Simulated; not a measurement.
This input was run:

```
crystal:
  lattice:
    - [0.0, 2.4339468714, 2.4339468714]
    - [2.4339468714, 0.0, 2.4339468714]
    - [2.4339468714, 2.4339468714, 0.0]
  atoms:
    - { symbol: Ni, position: [0.0, 0.0, 0.0], spin: 0.82 }
    - { symbol: Rh, position: [0.5, 0.5, 0.5], spin: 0.59 }
basis:
  ecutwfc: 420
kpoints:
  mp_grid: { grid: [20, 20, 20] }
  band_path:
    path:
      - [[0.0, 0.0, 0.0], [0.5, 0.0, 0.5], [0.625, 0.25, 0.625]]
      - [[0.375, 0.375, 0.75], [0.0, 0.0, 0.0], [0.5, 0.5, 0.5], [0.5, 0.25, 0.75], [0.5, 0.0, 0.5]]
    npoints: 14
hamiltonian:
  xc: pbe
scf:
  occupations: { method: gaussian, width: 0.1 }
  n_extra_bands: 6
output:
  forces: true
  stress: true
  eigenvalues: true
  populations: true
  dos: { projected: true, de: 0.02, nscf_kmesh: { grid: [24, 24, 24] } }
  bader: true
  write_density: true
  write_potential: true
  elf: true
  volumetric_format: npy
magnetization:
  spin_polarized: true
checkpoint:
  read: start.run
  write: ck
  compress: false
  write_wavefunctions: false
  write_every: 100000
```

Command:
```bash
dft run input.yaml --threads 1 --pin off --max-ram 2560MiB --backend cpu --events-out ev --progress --plain --runs-dir out
```

Predict the main features of the band structure. The path is Γ–X–U|K–Γ–L–W–X.

A metal: 2 spin-up and 5 spin-down bands cross the Fermi level along this path. Bands cross the Fermi level on every line of the path. At Γ the nearest levels lie 0.17 eV below and 0.60 eV above the Fermi level.

The structure is an invented one, so it need not be a known or stable phase.

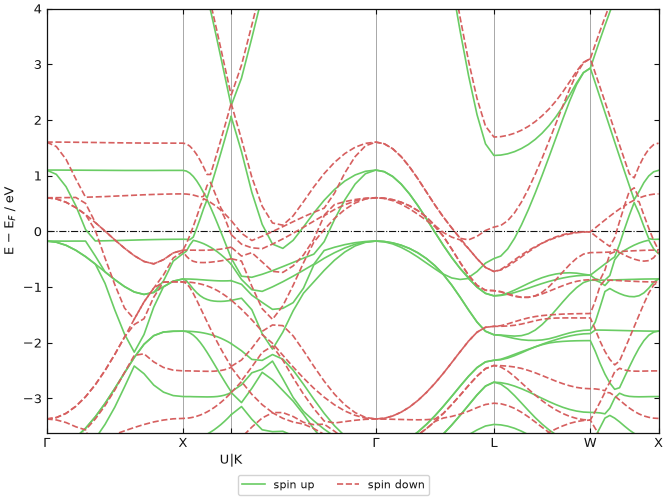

Band structure. Energies are counted from the Fermi level.

Cost: the calculation behind this (2 atoms in its input, 2 SCF iterations) needed 57 s of wall time on one thread of Intel Xeon Platinum 8259CL (Skylake/Cascade Lake), with a peak memory of 0.58 GiB. The host was shared with other jobs. The program was a development build.
